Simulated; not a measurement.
# Calculations on C₄H₁₆OSiSn

Part 1: Relaxation

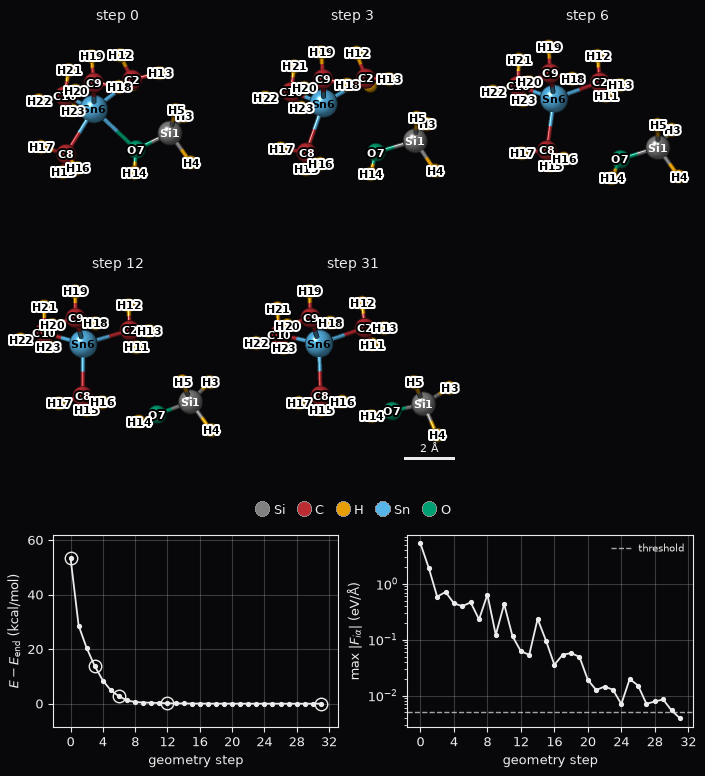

Frames of a relaxation of C4H16OSiSn (started from a transition state, displaced along its imaginary mode), marked on the history of the run. The picture is a ball-and-stick view, seen at a tilt.

All numbers below come from RKS PBE0-D4/def2-TZVP.

Input
```yaml
crystal:
  periodic: [false, false, false]
  atoms:
    - {symbol: Si, position_ang: [1.003676, 0.576503, -2.359693]}
    - {symbol: C, position_ang: [1.758533, -0.328864, 0.105469]}
    - {symbol: H, position_ang: [2.484426, 1.108574, -2.015776]}
    - {symbol: H, position_ang: [0.623817, 1.137485, -3.678460]}
    - {symbol: H, position_ang: [1.038313, -0.944539, -2.576991]}
    - {symbol: Sn, position_ang: [-0.317236, -0.121497, 0.524599]}
    - {symbol: O, position_ang: [-0.037446, 1.270953, -1.439425]}
    - {symbol: C, position_ang: [-2.382326, 0.683954, 0.392587]}
    - {symbol: C, position_ang: [-0.696004, -2.233617, 0.304704]}
    - {symbol: C, position_ang: [0.244666, 0.834853, 2.360265]}
    - {symbol: H, position_ang: [2.239376, 0.572618, 0.411508]}
    - {symbol: H, position_ang: [1.945012, -1.148437, 0.860974]}
    - {symbol: H, position_ang: [2.424682, -0.739951, -0.777469]}
    - {symbol: H, position_ang: [-0.830539, 1.656860, -1.923606]}
    - {symbol: H, position_ang: [-2.468695, 1.766303, 0.467838]}
    - {symbol: H, position_ang: [-2.948548, 0.383411, -0.576699]}
    - {symbol: H, position_ang: [-2.987707, 0.255740, 1.218475]}
    - {symbol: H, position_ang: [-0.430224, -2.440878, -0.740804]}
    - {symbol: H, position_ang: [-0.000953, -2.785282, 0.945853]}
    - {symbol: H, position_ang: [-1.725703, -2.538402, 0.490838]}
    - {symbol: H, position_ang: [1.096833, 0.319208, 2.786197]}
    - {symbol: H, position_ang: [-0.575550, 0.852176, 3.063217]}
    - {symbol: H, position_ang: [0.541598, 1.863026, 2.156499]}
basis:
  gaussian: {orbitals: def2-TZVP}
hamiltonian: {xc: pbe0, dispersion: d4}
relax: {f_tol: 0.005, max_steps: 200}
```

Run as
```bash
dft run in.yaml --threads 5 --pin off --events-out ev --progress --plain --max-ram 66560MiB --backend cuda --devices 0, --max-vram 37GiB
```

**What happens along the run?**

Over 31 geometry steps the energy falls by 53.4 kcal/mol. The largest force component goes from 5.3 to 0.0039 eV/Å. H3 moves most after the best rigid fit: 1.65 Å. Largest moves by element: H 1.65 Å, O 1.23 Å, Si 1.20 Å, C 0.97 Å, Sn 0.67 Å. Among the contacts that change: Sn6–O7 2.424 → 4.199 Å, Si1–Sn6 3.248 → 4.901 Å, Si1–C2 2.732 → 3.970 Å, Si1–H3 1.611 → 1.481 Å. Bonds break, among them: Sn6–O7 (2.42 → 4.20 Å). Bond angles that change, for instance: C2–Sn6–C8 158.6° → 110.4°, Sn6–C2–H13 137.1° → 110.2°, C2–Sn6–C10 87.5° → 110.0°. Among other motions, groups turn about Si1–O7 by about 60°. The run took about 120 s of wall time on a shared GPU. From step 0 to 3: Si and H atoms move most (0.52 Å), energy −39.7 kcal/mol. From step 3 to 6: H23 moves most (0.59 Å), energy −11.0 kcal/mol. From step 6 to 12: O7 moves most (0.54 Å), energy −2.56 kcal/mol. From step 12 to 31: H4 moves most (0.43 Å), energy −0.15 kcal/mol.

Part 2: Relaxation

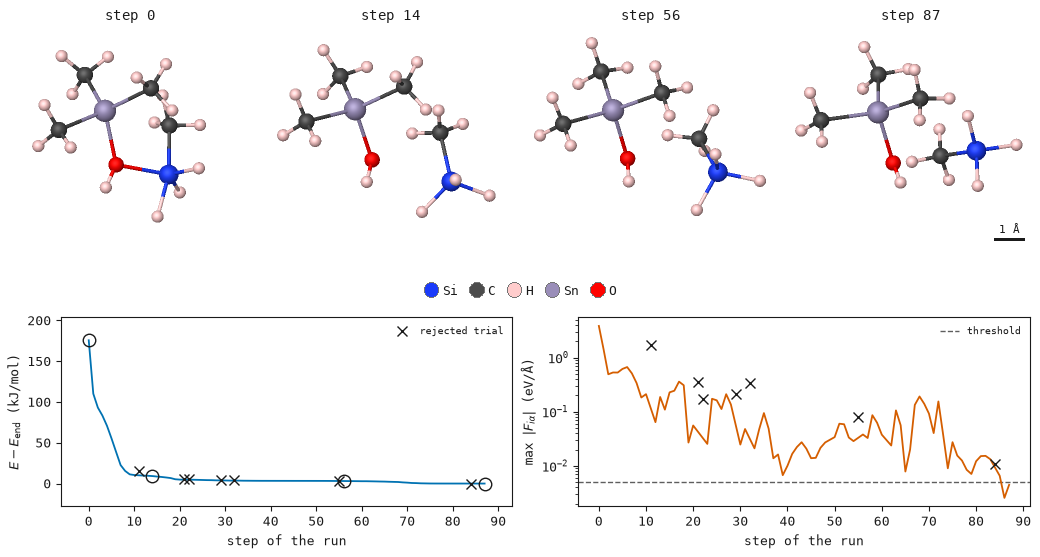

Frames of a relaxation of C4H16OSiSn (started from a transition state, displaced along its imaginary mode), marked on the history of the run. Style: ball-and-stick. Shown from a free direction.

The calculation used an electronic-structure code, RKS PBE0-D4/def2-TZVP.

Input
```yaml
crystal:
  periodic: [false, false, false]
  atoms:
    - {symbol: Si, position_ang: [1.369142, 0.297970, -1.973877]}
    - {symbol: C, position_ang: [2.118645, -0.142986, -0.333797]}
    - {symbol: H, position_ang: [2.568149, 1.043658, -2.336798]}
    - {symbol: H, position_ang: [0.594753, 0.980824, -3.193732]}
    - {symbol: H, position_ang: [1.188286, -1.054605, -2.511260]}
    - {symbol: Sn, position_ang: [-0.727029, 0.024721, 0.563766]}
    - {symbol: O, position_ang: [-0.233775, 0.967475, -1.068929]}
    - {symbol: C, position_ang: [-2.702423, 0.745234, 0.371398]}
    - {symbol: C, position_ang: [-0.704625, -2.086344, 0.212668]}
    - {symbol: C, position_ang: [0.235484, 0.744210, 2.351079]}
    - {symbol: H, position_ang: [2.626382, 0.695919, 0.244349]}
    - {symbol: H, position_ang: [1.645544, -0.782135, 0.526785]}
    - {symbol: H, position_ang: [2.922718, -0.736722, -0.721810]}
    - {symbol: H, position_ang: [-0.806736, 1.389065, -1.686452]}
    - {symbol: H, position_ang: [-2.653082, 1.844276, 0.375217]}
    - {symbol: H, position_ang: [-3.081580, 0.383986, -0.514039]}
    - {symbol: H, position_ang: [-3.282504, 0.411826, 1.215455]}
    - {symbol: H, position_ang: [-0.540410, -2.339873, -0.831088]}
    - {symbol: H, position_ang: [0.036512, -2.593201, 0.823943]}
    - {symbol: H, position_ang: [-1.698723, -2.437429, 0.507614]}
    - {symbol: H, position_ang: [1.103456, 0.140371, 2.653241]}
    - {symbol: H, position_ang: [-0.523091, 0.728148, 3.153770]}
    - {symbol: H, position_ang: [0.544908, 1.775813, 2.172599]}
basis:
  gaussian: {orbitals: def2-TZVP}
hamiltonian: {xc: pbe0, dispersion: d4}
relax: {f_tol: 0.005, max_steps: 200}
```

Command:
```bash
dft run in.yaml --threads 5 --pin off --events-out ev --progress --plain --max-ram 66560MiB --backend cuda --devices 0, --max-vram 37GiB
```

What happens along the run?

Answer. H13 moves most after the best rigid fit: 2.72 Å. Largest moves by element: H 2.72 Å, C 1.61 Å, Si 1.38 Å, Sn 0.57 Å, O 0.21 Å. Near-neighbour distances that change, for instance: Sn6–H12 2.506 → 4.785 Å, C2–Sn6 2.989 → 4.498 Å, Si1–O7 1.959 → 3.231 Å, Si1–Sn6 3.303 → 4.273 Å. Bonds break, among them: Si1–O7 (1.96 → 3.23 Å). Bond angles that change, for instance: C2–Si1–H4 166.3° → 112.3°, C2–Si1–H3 90.5° → 110.1°, H3–Si1–H4 89.4° → 107.2°. Among other motions, groups turn about Sn6–O7 by about 65°, Sn6–C9 by about 45°. After 80 accepted moves (87 points after the start) the energy has fallen by 175.7 kJ/mol. Largest force component: 3.8 eV/Å at the start, 0.0045 eV/Å at the end. The line search rejected the trial steps at points 11, 21, 22, 29, 32, 55, 84 of the run, counted from 0. From step 0 to 14: H3 moves most (1.74 Å), energy −166.5 kJ/mol. From step 14 to 56: H13 moves most (1.34 Å), energy −6.07 kJ/mol. From step 56 to 87: H12 moves most (1.53 Å), energy −3.09 kJ/mol.

Part 3: Reaction

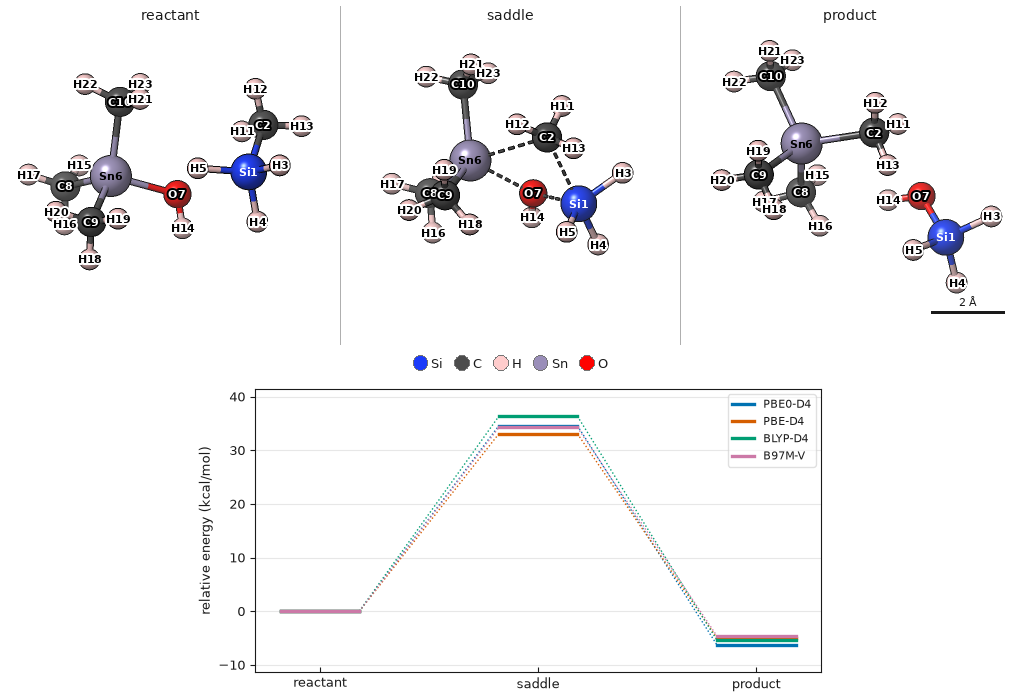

A reaction step of C₄H₁₆OSiSn, with its energy diagram. A ball-and-stick model, seen at a tilt. Dashed sticks mark bonds that form or break.

Stationary points at PBE0-D4/def2-TZVP, single-point energies with PBE0-D4, PBE-D4, BLYP-D4, B97M-V (def2-TZVPP where no basis is named). The energies are electronic, without zero-point or thermal terms, and both ends are the relaxed geometries reached downhill from the saddle, with any fragments still in contact. Elements past krypton carry the basis set's effective core potentials.

> Describe the step and its energetics.

Counted by bonded pieces, the reactant holds CH₆Si + C₃H₁₀OSn and the product holds C₄H₁₂Sn + SiH₄O. From the reactant over the saddle to the product, bonds form: Si1–O7 (3.23 → 1.75 → 1.65 Å), C2–Sn6 (4.50 → 2.55 → 2.14 Å). Bonds break: Si1–C2 (1.87 → 2.29 → 3.97 Å), Sn6–O7 (1.99 → 2.18 → 4.20 Å). The saddle has one imaginary mode, 250i cm⁻¹. With PBE0-D4 the barrier is 34.6 kcal/mol from the reactant and 40.9 kcal/mol from the product, and the product lies 6.3 kcal/mol below the reactant.

| level | barrier from the reactant (kcal/mol) | barrier from the product (kcal/mol) | the product less the reactant (kcal/mol) |
| --- | --- | --- | --- |
| PBE0-D4 | 34.6 | 40.9 | −6.3 |
| PBE-D4 | 33.1 | 38.1 | −5.0 |
| BLYP-D4 | 36.4 | 41.7 | −5.4 |
| B97M-V | 34.3 | 38.9 | −4.6 |

Limits of the set-up: the start holds two separate molecules, 2.5 Å apart at their closest, whose relative position is a soft coordinate.

Hardware used for the timed run behind this: one NVIDIA H100 GPU, with 5 threads of AMD EPYC 7R13. The host and GPU were shared, and the program was a development build.
